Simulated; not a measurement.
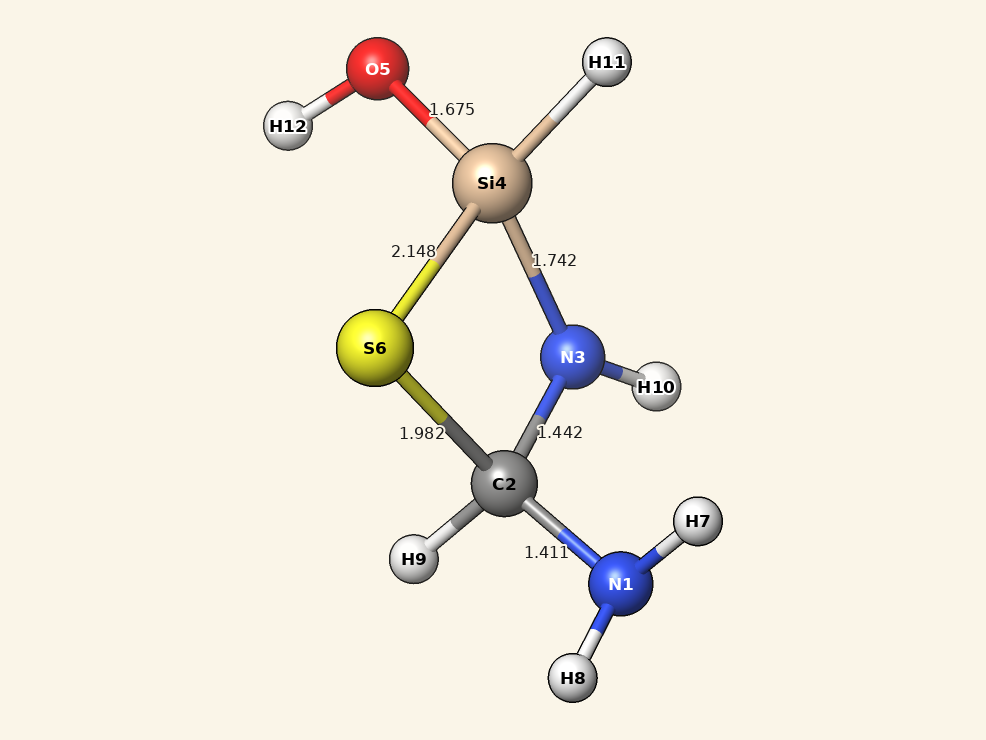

Bond lengths are marked in Å; every bond is drawn as one stick. The computed structure is the end point of a PBE-D4/def2-SVP optimisation. No frequency run is at hand to confirm it as a minimum.

**Which of the marked bonds are single, double, triple or aromatic?**

N1–C2 single; C2–N3 single; C2–S6 single; N3–Si4 single; Si4–O5 single; Si4–S6 single.

**Write the SMILES.**

N[C@@H]1N[Si@@H](O)S1

Cost: the run behind this (12 atoms in its input) took 51 s (wall time) on 2 threads of AMD EPYC 7R13. The host was shared, and the program was a development build.
